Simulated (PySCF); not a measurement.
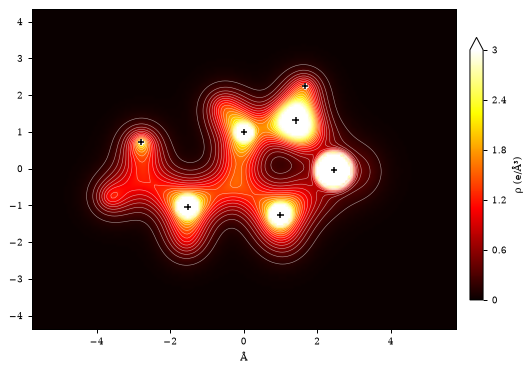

The electron density on a plane through atoms (crosses mark nuclei in the plane).

All numbers below come from CAM-B3LYP/def2-SVPD, SCF density, gas phase in PySCF 2.14.0.

Candidates:
A. C$_{2}$H$_{10}$Si$_{3}$ (SMILES C=C[SiH2][SiH2][SiH3])
B. C$_{5}$H$_{13}$NSi (SMILES CC[C@H]1CN[SiH2]C1)
C. C$_{4}$H$_{12}$BPSi

**Which candidate gave the map?**

Candidate B: C$_{5}$H$_{13}$NSi on the plane of atoms N5, Si6 and C7, which holds C, N, Si and H. C–N (1.45 Å): ρ at the midpoint is about 1.9 e/Å³. Si–N (1.71 Å): ρ is about 1.1 e/Å³ halfway.

Time and hardware: 3 timed runs behind this (TDDFT CAM-B3LYP/def2-SVPD; inputs of 15 to 20 atoms) needed 32 to 83 s of wall time each, on one thread of various Arm Neoverse and Intel Xeon processors. The hosts were shared with other jobs.
